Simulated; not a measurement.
# Ta2Ag: a trial structure relaxed

Where does this trial cell of Ta2Ag go when cell and atoms are let free?

Method: DFT PBE, scalar-relativistic, plane waves, PAW.

### 1 The starting structure

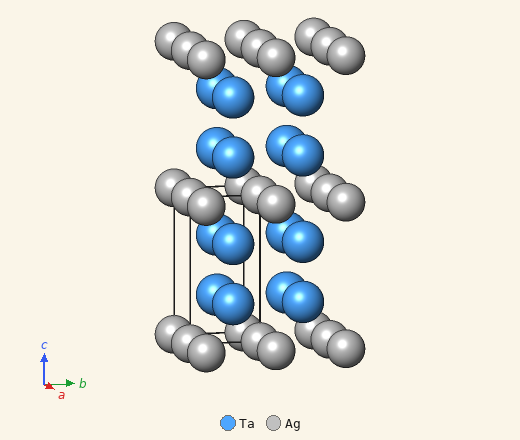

The starting structure, seen slightly off an axis (tantalum blue, silver light grey). 2×2×2 cells are drawn. Atoms on the faces are drawn again on the opposite ones.

As a file:

```
CELL_PARAMETERS angstrom
2.90454 0.00000 0.00000
0.00000 2.90454 0.00000
0.00000 0.00000 5.99280
ATOMIC_POSITIONS crystal
Ta 0.50000 0.50000 0.29500
Ta 0.50000 0.50000 0.70500
Ag 0.00000 0.00000 0.00000
```

A structure generator made this guess: species swapped into a database cell of Ga2Cu (P4/mmm, No. 123), with Ta on the Ga sites and Ag on the Cu sites. The dimensions are guesses.

### 2 Probe: one point on a coarse mesh

Contents of input.yaml:

```yaml
crystal:
  lattice:
    - [2.90454178, 0.0, 0.0]
    - [0.0, 2.90454178, 0.0]
    - [0.0, 0.0, 5.99279879]
  atoms:
    - { symbol: Ta, position: [0.5, 0.5, 0.29499999] }
    - { symbol: Ta, position: [0.5, 0.5, 0.70500001] }
    - { symbol: Ag, position: [0.0, 0.0, 0.0] }
basis:
  ecutwfc: 420
kpoints:
  mp_grid: { grid: [6, 6, 4] }
hamiltonian:
  xc: pbe
scf:
  occupations: { method: gaussian, width: 0.1 }
  lower_state_search: "off"
output:
  forces: true
  stress: true
  eigenvalues: true
```

Started as:

```bash
$ dft run input.yaml --threads 1 --pin off --max-ram 2560MiB --backend cpu --events-out ev --progress --plain --runs-dir out
```

The log of the run, cut to the lines that bear on the results:

```text
[...]
SCF converged after 7 iterations
Free energy (F): -27451.808064 eV
[...]
E sigma→0 (E₀):  -27451.797957 eV
Entropy (-TS):   -0.020214 eV (-6.738 meV/atom)
Fermi energy:    19.781002 eV
[...]
--- Forces (eV/Å), atoms counted from 1 ---
  atom   1  Ta     0.00000000     0.00000000     0.25939050
  atom   2  Ta    -0.00000000     0.00000000    -0.25939050
  atom   3  Ag    -0.00000000     0.00000000     0.00000000
[...]
--- Stress (GPa, compression-positive) ---
       18.298242       0.000000      -0.000000
        0.000000      18.298242       0.000000
       -0.000000       0.000000      52.242282
  P = ⅓ Tr σ = 29.6129 GPa (296.129 kbar)
--- Band table (eV; the first three rows and the last of 30) ---
[...]
```

Wall time 2.3 s (1 thread of Arm Neoverse V1, shared host); peak memory 0.33 GiB.

The probe gives pressure 29.6 GPa, largest force 0.26 eV/Å, gap on this mesh none (metal). A guess like this is first relaxed loosely on the coarse mesh.

### 3 Coarse relaxation

Changes to input.yaml since step 2:

```diff
@@ -22 +22,6 @@
   eigenvalues: true
+relax:
+  adjacent_minimum: "off"
+  f_tol: 0.04
+  max_steps: 70
+  cell: { stress_tol: 0.4 }
```

Started as:

```bash
$ dft run input.yaml --threads 1 --pin off --max-ram 2560MiB --backend cpu --events-out ev --progress --plain --runs-dir out
```

The log of the run:

```text
Warning: RAYON_NUM_THREADS=1 ignored (pool sized by the plan → 1); use --threads N
Engine: dft, aarch64-unknown-linux-gnu
Pseudopotentials: kind: paw
Pseudopotential: Ta, paw, valence charge 13, recommended cutoff 420 eV (normal), Ta.paw
Pseudopotential: Ag, paw, valence charge 19, recommended cutoff 420 eV (normal), Ag.paw
Functional definition: PBE
  parameter kappa = 0.804
  parameter beta = 0.06672455060314922
  exchange = pbe_x(kappa = kappa, mu = beta*pi^2/3)
  correlation = pbe_c(beta = beta)
Crystal: 3 atoms, lattice volume = 50.557 Å³
Basis set: ecut = 420 eV, 961 PW (Γ), exchange–correlation on 40×40×90 points (8 copies of the dense FFT grid, shifted against one another)
Bands: 27, of which v1, the nominal top of the filled ones, is band 23 counted from 1 (22 counted from 0)
Symmetry: 16 space group operations
Space group: P4/mmm (ITA 123), of the structure as read, at distance tolerance 3.7e-5 Å
k-points: 30 of 144
Non-local potential: Ta, projectors of the file, l = 0: 3, l = 1: 2, l = 2: 2, l = 3: 1
Non-local potential: Ag, projectors of the file, l = 0: 3, l = 1: 2, l = 2: 2, l = 3: 1
PAW form: soft (Blöchl's): semilocal exchange-correlation on the pseudo side does not see the compensation charge
PAW one-centre angular grid: Ta, 590 points (default); XC on 64 Gauss nodes
PAW one-centre angular grid: Ag, 590 points (default); XC on 64 Gauss nodes
Initial density: superposition of atomic densities (neutral atoms: chi_scale 0, normalization atom), corrected by the library's trained network
Initial wavefunctions: pseudopotential atomic-orbital guess
Functional: x = pbe(κ = 0.804, μ = 0.2195149727645171), c = pbe(β = 0.06672455060314922)
SCF iter   1: F=—  HF=-27451.831194 eV  |F-HF|=—  |Δ(HF+E_count)|=         —  Δρ=1.04e-2  dr2=1.41e-1  ethr=1.77e-3  ⟨swp⟩=5.2  Hψ=2952  notcnv=0
preconditioner: auto → Kerker (q_TF=auto, 2.676 Å⁻¹)  [metal: Δε(μ)=0.028 eV  Ē_g=6.434 eV  σ=0.100 eV  W_gap=0.16  n_scr=16 (ndim 8)  ℏωp=23.9 eV  f_vac=0.000  D(μ)=4.17/eV (n_scr^D=54)]
SCF iter   2: F=—  HF=-27451.814108 eV  |F-HF|=—  |Δ(HF+E_count)|=   1.71e-2  Δρ=5.29e-3  dr2=3.70e-2  ethr=3.13e-4  ⟨swp⟩=1.0  Hψ=1051  notcnv=0
SCF iter   3: F=—  HF=-27451.808472 eV  |F-HF|=—  |Δ(HF+E_count)|=   5.64e-3  Δρ=1.56e-3  dr2=2.92e-3  ethr=8.23e-5  ⟨swp⟩=2.4  Hψ=1098  notcnv=0
SCF iter   4: F=—  HF=-27451.808107 eV  |F-HF|=—  |Δ(HF+E_count)|=   3.65e-4  Δρ=6.38e-4  dr2=3.39e-4  ethr=6.49e-6  ⟨swp⟩=2.1  Hψ=1080  notcnv=0
SCF iter   5: F=—  HF=-27451.808025 eV  |F-HF|=—  |Δ(HF+E_count)|=   8.21e-5  Δρ=1.57e-4  dr2=1.80e-5  ethr=7.53e-7  ⟨swp⟩=2.1  Hψ=1095  notcnv=0
SCF iter   6: F=—  HF=-27451.808064 eV  |F-HF|=—  |Δ(HF+E_count)|=   3.93e-5  Δρ=3.65e-5  dr2=7.01e-7  ethr=4.00e-8  ⟨swp⟩=2.0  Hψ=943  notcnv=0
SCF iter   7: F=-27451.808064 eV  HF=-27451.808064 eV  |F-HF|=1.15e-9  |Δ(HF+E_count)|=   1.30e-8  Δρ=8.44e-6  dr2=2.95e-8  ethr=2.22e-10  ⟨swp⟩=6.6  Hψ=3397  notcnv=0
SCF 1 converged in 7 iterations: F = -27451.808064 eV  dr2 = 2.95e-8
relax step   1: F+E_penalty+E_count = -27451.80806448 eV  Δ(F+E_penalty+E_count) = +0.000e0 eV  max|allowed force component| = 2.594e-1 eV/Å  Δτ_max = 0.0000 Å  P = +29.613 GPa  Ω = 50.557 Å³  (7 SCF iters, dr2 threshold 1.00e-7 eV, accepted)
Crystal: 3 atoms, lattice volume = 54.755 Å³
Basis set: ecut = 420 eV, 1065 PW (Γ), exchange–correlation on 40×40×90 points (8 copies of the dense FFT grid, shifted against one another)
Initial density: handed on by an earlier stage of this run
Initial wavefunctions: those handed on with the density
iter 1 solved again at ethr=1.21e-3 eV; its pass at ethr=3.10e-3 eV (dr2=5.45e-1 eV) is discarded
SCF iter   1: F=—  HF=-27452.609561 eV  |F-HF|=—  |Δ(HF+E_count)|=         —  Δρ=1.89e-2  dr2=5.46e-1  ethr=1.21e-3  ⟨swp⟩=1.0  Hψ=4049  notcnv=0
preconditioner: auto → Kerker (q_TF=auto, 2.641 Å⁻¹)  [metal: Δε(μ)=0.031 eV  Ē_g=6.207 eV  σ=0.100 eV  W_gap=0.17  n_scr=16 (ndim 8)  ℏωp=23.0 eV  f_vac=0.000  D(μ)=4.06/eV (n_scr^D=46)]
SCF iter   2: F=—  HF=-27452.541154 eV  |F-HF|=—  |Δ(HF+E_count)|=   6.84e-2  Δρ=7.95e-3  dr2=1.33e-1  ethr=1.21e-3  ⟨swp⟩=2.0  Hψ=905  notcnv=0
SCF iter   3: F=—  HF=-27452.519106 eV  |F-HF|=—  |Δ(HF+E_count)|=   2.20e-2  Δρ=2.45e-3  dr2=1.22e-2  ethr=2.96e-4  ⟨swp⟩=1.0  Hψ=1051  notcnv=0  defer=1
SCF iter   4: F=—  HF=-27452.516965 eV  |F-HF|=—  |Δ(HF+E_count)|=   2.14e-3  Δρ=6.47e-4  dr2=2.90e-4  ethr=2.71e-5  ⟨swp⟩=2.0  Hψ=1017  notcnv=0  defer=1
SCF iter   5: F=—  HF=-27452.516898 eV  |F-HF|=—  |Δ(HF+E_count)|=   6.73e-5  Δρ=1.87e-4  dr2=4.13e-5  ethr=6.44e-7  ⟨swp⟩=2.0  Hψ=1114  notcnv=0  defer=1
SCF iter   6: F=—  HF=-27452.516891 eV  |F-HF|=—  |Δ(HF+E_count)|=   6.27e-6  Δρ=4.00e-5  dr2=1.44e-6  ethr=9.17e-8  ⟨swp⟩=2.0  Hψ=1036  notcnv=0  defer=1
SCF iter   7: F=-27452.516891 eV  HF=-27452.516891 eV  |F-HF|=7.35e-8  |Δ(HF+E_count)|=   1.70e-7  Δρ=1.52e-5  dr2=1.48e-7  ethr=6.67e-10  ⟨swp⟩=6.1  Hψ=3176  notcnv=0
SCF 2 converged in 7 iterations: F = -27452.516891 eV  dr2 = 1.48e-7
relax step   2: F+E_penalty+E_count = -27452.51689126 eV  Δ(F+E_penalty+E_count) = -7.088e-1 eV  max|allowed force component| = 1.797e-1 eV/Å  Δτ_max = 0.0175 Å  P = +10.174 GPa  Ω = 54.755 Å³  energy of the carried Pulay correction = -1.822e-3 eV  (7 SCF iters, dr2 threshold 3.00e-7 eV, accepted)
Crystal: 3 atoms, lattice volume = 56.086 Å³
Basis set: ecut = 420 eV, 1073 PW (Γ), exchange–correlation on 40×40×90 points (8 copies of the dense FFT grid, shifted against one another)
iter 1 solved again at ethr=1.74e-4 eV; its pass at ethr=3.10e-3 eV (dr2=7.85e-2 eV) is discarded
SCF iter   1: F=—  HF=-27452.855735 eV  |F-HF|=—  |Δ(HF+E_count)|=         —  Δρ=9.65e-3  dr2=7.96e-2  ethr=1.74e-4  ⟨swp⟩=1.0  Hψ=4042  notcnv=0
preconditioner: auto → Kerker (q_TF=auto, 2.630 Å⁻¹)  [metal: Δε(μ)=0.066 eV  Ē_g=5.835 eV  σ=0.100 eV  W_gap=0.36  n_scr=16 (ndim 8)  ℏωp=22.7 eV  f_vac=0.000  D(μ)=3.24/eV (n_scr^D=38)]
SCF iter   2: F=—  HF=-27452.844099 eV  |F-HF|=—  |Δ(HF+E_count)|=   1.16e-2  Δρ=4.17e-3  dr2=1.49e-2  ethr=1.74e-4  ⟨swp⟩=1.5  Hψ=829  notcnv=0
SCF iter   3: F=—  HF=-27452.841486 eV  |F-HF|=—  |Δ(HF+E_count)|=   2.61e-3  Δρ=1.03e-3  dr2=7.95e-4  ethr=3.31e-5  ⟨swp⟩=1.8  Hψ=924  notcnv=0
SCF iter   4: F=—  HF=-27452.841387 eV  |F-HF|=—  |Δ(HF+E_count)|=   9.93e-5  Δρ=2.51e-4  dr2=2.63e-5  ethr=1.77e-6  ⟨swp⟩=2.0  Hψ=1073  notcnv=0
SCF iter   5: F=—  HF=-27452.841397 eV  |F-HF|=—  |Δ(HF+E_count)|=   1.05e-5  Δρ=4.38e-5  dr2=1.70e-6  ethr=5.85e-8  ⟨swp⟩=2.3  Hψ=1449  notcnv=0
SCF iter   6: F=-27452.841397 eV  HF=-27452.841397 eV  |F-HF|=3.67e-8  |Δ(HF+E_count)|=   1.63e-7  Δρ=7.97e-6  dr2=7.22e-8  ethr=6.67e-10  ⟨swp⟩=5.7  Hψ=3168  notcnv=0
SCF 3 converged in 6 iterations: F = -27452.841397 eV  dr2 = 7.22e-8
relax step   3: F+E_penalty+E_count = -27452.84139684 eV  Δ(F+E_penalty+E_count) = -3.245e-1 eV  max|allowed force component| = 1.085e-1 eV/Å  Δτ_max = 0.0301 Å  P = +3.857 GPa  Ω = 56.086 Å³  energy of the carried Pulay correction = -2.369e-3 eV  (6 SCF iters, dr2 threshold 3.00e-7 eV, accepted)
[... 11 lines left out ...]
relax step   4: F+E_penalty+E_count = -27453.04070077 eV  Δ(F+E_penalty+E_count) = -1.993e-1 eV  max|allowed force component| = 1.348e-1 eV/Å  Δτ_max = 0.0334 Å  P = +1.563 GPa  Ω = 56.311 Å³  energy of the carried Pulay correction = -2.461e-3 eV  (6 SCF iters, dr2 threshold 3.00e-7 eV, accepted)
[... 11 lines left out ...]
relax step   5: F+E_penalty+E_count = -27453.07903628 eV  Δ(F+E_penalty+E_count) = -3.834e-2 eV  max|allowed force component| = 4.270e-1 eV/Å  Δτ_max = 0.0034 Å  P = -1.076 GPa  Ω = 56.904 Å³  energy of the carried Pulay correction = -2.699e-3 eV  (7 SCF iters, dr2 threshold 3.00e-7 eV, accepted)
[... 11 lines left out ...]
relax step   6: F+E_penalty+E_count = -27453.09309971 eV  Δ(F+E_penalty+E_count) = -1.406e-2 eV  max|allowed force component| = 1.711e-2 eV/Å  Δτ_max = 0.0160 Å  P = -0.141 GPa  Ω = 56.597 Å³  energy of the carried Pulay correction = -2.576e-3 eV  (6 SCF iters, dr2 threshold 3.00e-7 eV, accepted)
[... 11 lines left out ...]
relax step   7: F+E_penalty+E_count = -27453.10860435 eV  Δ(F+E_penalty+E_count) = -1.550e-2 eV  max|allowed force component| = 1.819e-2 eV/Å  Δτ_max = 0.0000 Å  P = +0.255 GPa  Ω = 56.597 Å³  stress off target by 8.44e-1 GPa  SCF on the basis re-selected at this cell (its energy is not comparable with the rows above)  (6 SCF iters)
[... 12 lines left out ...]
relax step   8: F+E_penalty+E_count = -27453.10929897 eV  Δ(F+E_penalty+E_count) = -6.946e-4 eV  max|allowed force component| = 4.974e-3 eV/Å  Δτ_max = 0.0027 Å  P = +0.134 GPa  Ω = 56.643 Å³  energy of the carried Pulay correction = -1.943e-5 eV  (6 SCF iters, dr2 threshold 3.00e-7 eV, accepted)
iter 1 solved again at ethr=4.91e-8 eV; its pass at ethr=3.10e-3 eV (dr2=2.21e-5 eV) is discarded
SCF iter   1: F=—  HF=-27453.109281 eV  |F-HF|=—  |Δ(HF+E_count)|=         —  Δρ=8.95e-5  dr2=1.00e-7  ethr=4.91e-8  ⟨swp⟩=4.0  Hψ=5029  notcnv=0
preconditioner: auto → Kerker (q_TF=auto, 2.626 Å⁻¹)  [metal: Δε(μ)=0.099 eV  Ē_g=5.637 eV  σ=0.100 eV  W_gap=0.46  n_scr=16 (ndim 8)  ℏωp=22.6 eV  f_vac=0.000  D(μ)=1.87/eV (n_scr^D=16)]
SCF iter   2: F=—  HF=-27453.109312 eV  |F-HF|=—  |Δ(HF+E_count)|=   3.10e-5  Δρ=4.54e-5  dr2=2.60e-8  ethr=2.22e-10  ⟨swp⟩=2.1  Hψ=1372  notcnv=0
iter 3 did not close the SCF: its close was put off for the readings that it lacked (scf_convergence_deferred on its scf_iter line)
SCF iter   3: F=-27453.109315 eV  HF=-27453.109315 eV  |F-HF|=5.82e-11  |Δ(HF+E_count)|=   3.17e-6  Δρ=6.53e-7  dr2=2.28e-10  ethr=5.79e-11  ⟨swp⟩=1.0  Hψ=810  notcnv=0
iter 4 did not close the SCF: its close was put off for the readings that it lacked (scf_convergence_deferred on its scf_iter line)
SCF iter   4: F=-27453.109315 eV  HF=-27453.109315 eV  |F-HF|=4.73e-11  |Δ(HF+E_count)|=  1.67e-10  Δρ=2.72e-7  dr2=9.01e-11  ethr=1.00e-12  ⟨swp⟩=1.1  Hψ=819  notcnv=0
iter 5 did not close the SCF: its close was put off for the readings that it lacked (scf_convergence_deferred on its scf_iter line)
SCF iter   5: F=-27453.109315 eV  HF=-27453.109315 eV  |F-HF|=7.28e-12  |Δ(HF+E_count)|=  1.09e-11  Δρ=7.49e-8  dr2=2.79e-12  ethr=1.00e-12  ⟨swp⟩=1.0  Hψ=810  notcnv=0
iter 6 did not close the SCF: its close was put off for the readings that it lacked (scf_convergence_deferred on its scf_iter line)
SCF iter   6: F=-27453.109315 eV  HF=-27453.109315 eV  |F-HF|=1.09e-11  |Δ(HF+E_count)|=  1.09e-11  Δρ=4.17e-8  dr2=5.45e-13  ethr=1.00e-12  ⟨swp⟩=1.0  Hψ=810  notcnv=0
SCF iter   7: F=-27453.109315 eV  HF=-27453.109315 eV  |F-HF|=7.28e-12  |Δ(HF+E_count)|=  1.09e-11  Δρ=1.25e-8  dr2=5.55e-14  ethr=1.00e-12  ⟨swp⟩=1.1  Hψ=1743  notcnv=0
SCF 9 converged in 7 iterations: F = -27453.109315 eV  dr2 = 5.55e-14
relax step   9: F+E_penalty+E_count = -27453.10931537 eV  Δ(F+E_penalty+E_count) = -1.641e-5 eV  max|allowed force component| = 4.975e-3 eV/Å  Δτ_max = 0.0000 Å  P = +0.134 GPa  Ω = 56.643 Å³  stress off target by 1.60e-1 GPa  SCF on the basis re-selected at this cell (its energy is not comparable with the rows above)  (7 SCF iters)
basis re-selected at this cell: Δ(F+E_penalty+E_count) = -1.641e-5 eV, ΔP = +0.000 GPa vs the last step (what re-selecting the basis moved, of the pressure what is left beyond the Pulay correction that the steps carried, after the strain that the cell walked since its last selection, with what the two solves' SCF thresholds leave and, on support functions, any second-order correction that the steps lacked; it is no measure of the basis error at this ecutwfc). This SCF's stress stands 1.60e-1 GPa from its target on what of the cell is left free (relax.cell.stress_tol is 4.00e-1 GPa) and its largest allowed force component is 4.97e-3 eV/Å (relax.f_tol is 4.00e-2 eV/Å): within both
SCF converged after 7 iterations
Free energy (F): -27453.109315 eV
Harris-Foulkes:  -27453.109315 eV  (|F-HF|=7.28e-12)
Internal energy: -27453.099946 eV  (E = F + TS)
E sigma→0 (E₀):  -27453.104631 eV
Entropy (-TS):   -0.009369 eV (-3.123 meV/atom)
Fermi energy:    17.114649 eV
--- Per-component energies (eV) ---
  E_band       = -499.593767
  E_kinetic    = 1256.066440
  E_local      = -4141.329587  (includes V_loc(G=0)·N_el)
  E_nonlocal   = 108.387759
  E_hartree    = 1776.275877
  E_xc         = -620.831377
  E_vxc        = -641.844614  (∫ρ·V_xc dr)
  E_paw        = -20692.841016  (= ΣΔE_a)
  E_vpaw       = -633.426161  (= ΣTr[D̂ρ^β])
  E_aug_tail   = 0.000645  (compensation charges beyond the density's cutoff)
  E_ewald      = -5138.828687
  E_smearing   = -0.009369  (= −TS)
  E_closure    = -0.000000  (closes the sum)
  Σ components = -27453.109315   (vs F -27453.109315, Δ=0.00e0)
--- Forces (eV/Å), atoms counted from 1 ---
  atom   1  Ta    -0.00000000    -0.00000000     0.00497461
  atom   2  Ta     0.00000000     0.00000000    -0.00497461
  atom   3  Ag    -0.00000000     0.00000000     0.00000000
  max |Σ_I F_I| component: 4.93e-32 eV/Å
--- Stress (GPa, compression-positive) ---
        0.121727      -0.000000      -0.000000
       -0.000000       0.121727       0.000000
       -0.000000       0.000000       0.159859
  P = ⅓ Tr σ = 0.1344 GPa (1.344 kbar)
--- Band table (eV; the first three rows and the last of 30) ---
  k-point 0: bands = ["-75.3133", "-50.3718", "-50.3211", "-38.7977", "-38.6947", "-38.6947", "-17.2972", "-16.6288", "-16.4290", "-16.4290", "-16.3664", "-16.3664", "9.2800", "10.9318", "10.9422", "12.1478", "12.8159", "12.8159", "13.4957", "14.2231", "14.9991", "15.4002", "15.9223", "17.9367", "19.6316", "19.6316", "22.0320"]
  k-point 1: bands = ["-75.3133", "-50.3719", "-50.3210", "-38.7977", "-38.6947", "-38.6947", "-17.2938", "-16.6327", "-16.4292", "-16.4292", "-16.3662", "-16.3662", "9.5214", "10.9117", "10.9444", "11.5240", "12.8109", "12.8109", "13.4957", "14.8406", "14.9234", "15.4802", "15.7715", "17.8942", "19.7924", "19.7924", "21.7513"]
  k-point 2: bands = ["-75.3133", "-50.3719", "-50.3210", "-38.7977", "-38.6947", "-38.6947", "-17.2904", "-16.6365", "-16.4293", "-16.4293", "-16.3661", "-16.3661", "9.9754", "10.5912", "10.9465", "11.1209", "12.8059", "12.8059", "13.4957", "14.8650", "15.3784", "15.5430", "15.6243", "17.7880", "20.0036", "20.0036", "21.4291"]
  k-point 29: bands = ["-75.2968", "-50.2499", "-50.2008", "-38.7984", "-38.7984", "-38.7768", "-17.2357", "-17.2357", "-17.1513", "-17.1513", "-17.0656", "-16.4517", "10.8052", "11.3740", "11.3740", "12.0610", "13.5723", "14.2258", "15.4834", "16.3539", "16.3539", "16.8923", "16.8923", "17.2010", "21.8443", "23.7308", "23.7308"]
--- Relaxed structure (7 steps of the walk, 7 accepted, 2 SCFs on fresh bases) ---
  F+E_penalty+E_count = -27453.10931537 eV   max|allowed force component| = 4.975e-3 eV/Å   (the final SCF, on the basis selected at the relaxed cell)
  cell:  # Å, volume = 56.6433 Å³
    - [2.8158301819857123, 1.5861064906003583e-33, -9.266041950874262e-34]
    - [1.2835407219016315e-33, 2.8158301819857123, -6.098591275333718e-34]
    - [-4.2528262310055055e-33, -1.2582924668938473e-33, 7.14390043929029]
  atoms:
    - { symbol: Ta, position: [0.5, 0.5, 0.31105952878826404] }
    - { symbol: Ta, position: [0.5, 0.5, 0.688940471211736] }
    - { symbol: Ag, position: [-5.246756167677573e-33, 8.806468975596206e-36, 3.9908137465585123e-56] }
```

Wall time 23 s (1 thread of Arm Neoverse V1, shared host); peak memory 0.35 GiB.

Step by step:

```csv
step,energy from step 1 (eV/cell),largest force component (eV/Å),pressure (GPa),volume (Å³)
1,0.0000,0.2594,29.61,50.56
2,-0.7088,0.1797,10.17,54.75
3,-1.0333,0.1085,3.86,56.09
4,-1.2326,0.1348,1.56,56.31
5,-1.2710,0.4270,-1.08,56.90
6,-1.2850,0.0171,-0.14,56.60
7,-1.3005,0.0182,0.26,56.60
8,-1.3012,0.0050,0.13,56.64
9,-1.3013,0.0050,0.13,56.64
```

Step 1 is the start. Steps 7, 9 each repeat the geometry before them on a plane-wave basis chosen anew, so the energy can jump there without any move.

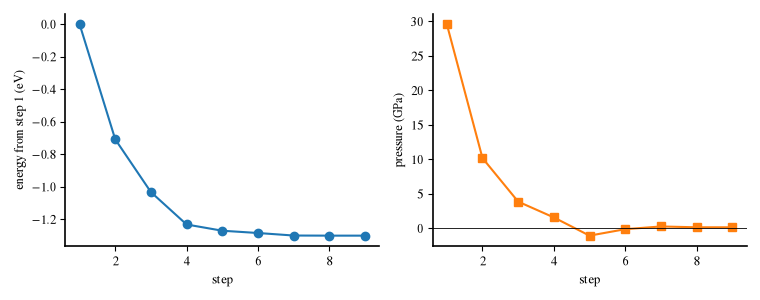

Energy and pressure along the relaxation.

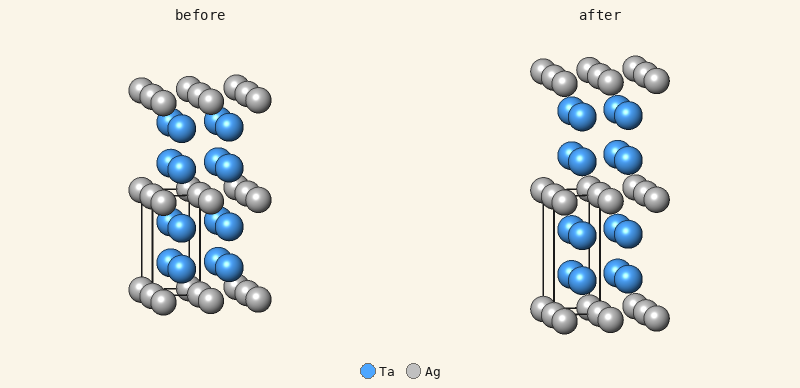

Before and after, at one scale.

|  | before | after | change |
| --- | --- | --- | --- |
| a (Å) | 2.905 | 2.816 | -3.1 % |
| b (Å) | 2.905 | 2.816 | -3.1 % |
| c (Å) | 5.993 | 7.144 | +19.2 % |
| volume (Å³/atom) | 16.85 | 18.88 | +12.0 % |
| shortest distance (Å) | 2.457 | 2.700 | +9.9 % |
| space group (0.01 Å) | P4/mmm | P4/mmm | same |

Forces and stress were held to the start's 16 operations: a distortion of lower symmetry was not tested.

[end of part 1 of 2]
